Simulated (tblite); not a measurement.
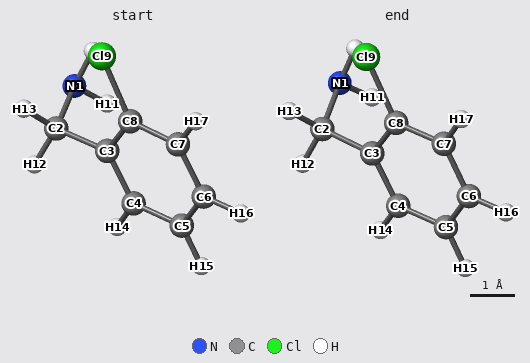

The structure of C₇H₈ClN before (left) and after (right) a relaxation, at one scale.

The picture is a ball-and-stick view, seen from a free direction.

Theory: GFN2-xTB geometry optimisation, gas phase (tblite). 

Question: Summarise the run.

Answer: The largest move after the best rigid fit is that of an H atom, 0.14 Å. Largest moves by element: H 0.14 Å, N 0.10 Å, Cl 0.10 Å, C 0.07 Å. Near-neighbour distances that change, for instance: C–C 1.406 → 1.385 Å, C–Cl 1.719 → 1.737 Å, C–N 1.473 → 1.456 Å, H–N 1.031 → 1.015 Å. Bond angles that change, for instance: H–N–H 105.3° → 107.8°, C–N–H 107.9° → 110.0°. The energy falls by 0.088 eV in 69 geometry steps.
